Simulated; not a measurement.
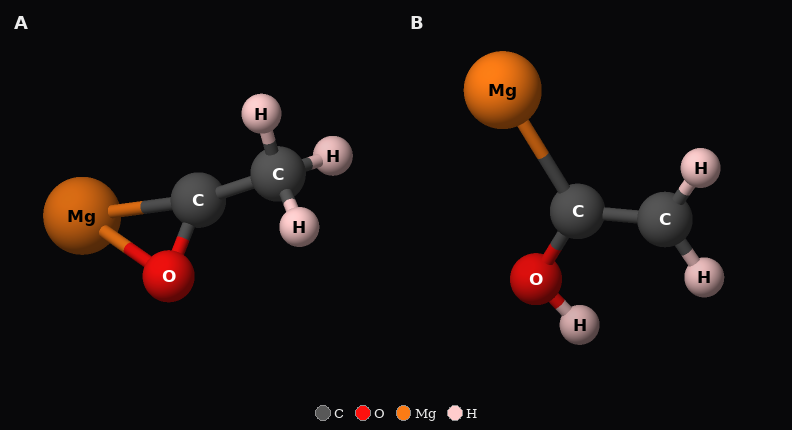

2 stationary structures of one formula. State: charge −1, singlet. Geometries: PBE0-D4/def2-TZVPD. Electronic energies: r2SCAN-D4/def2-TZVPPD, without zero-point energy. No frequency run is at hand to confirm each as a minimum. Each is one conformer, not always the lowest.

Question: Rank them by energy, lowest first.

Answer: A is lowest (Cs); B lies 0.473 eV above it (Cs).

Of two timed runs behind this (r2SCAN-D4/def2-TZVPPD), the shorter took 4.4 s of wall time and the longer 6.5 s, on 2 threads of Intel Xeon at 2.7 GHz. Shared hosts; development build.
